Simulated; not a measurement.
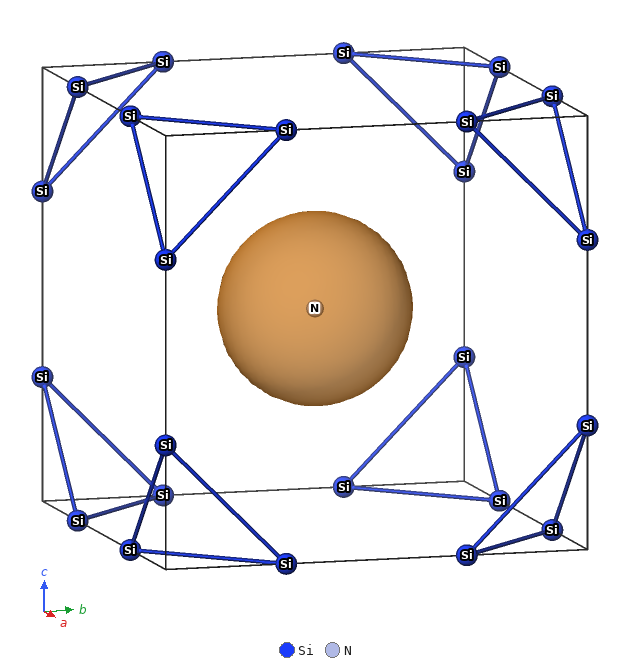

Figure 1: Si6N. Isosurface of the spin density (up minus down) at +0.03 e/Å³ (orange), seen slightly off an axis. Sticks mark near contacts.

Space group Pm-3m; a structure generated by program, which may or may not match a known phase; spin-polarised.

The calculation used DFT PBE, scalar-relativistic, plane waves, PAW.

Core electrons are frozen (PAW), and the valence fields are smoothed inside the atomic spheres.

Q: Where is the spin, and how is it ordered?

A: The largest spin moments sit on N: +2.7 μB in one cell of 7 atoms: parallel main moments, as they must be, since the calculation's own cell holds one magnetic site. The cell of the calculation (7 atoms) carries 2.4 μB of net spin moment.

Time and hardware: the PBE cell relaxation behind this (7 atoms in its input) took 91 s of wall time on one thread of Intel Xeon at 2.5 GHz (Skylake/Cascade Lake), with a peak memory of 0.58 GiB. The host was shared with other jobs. The program was a development build.
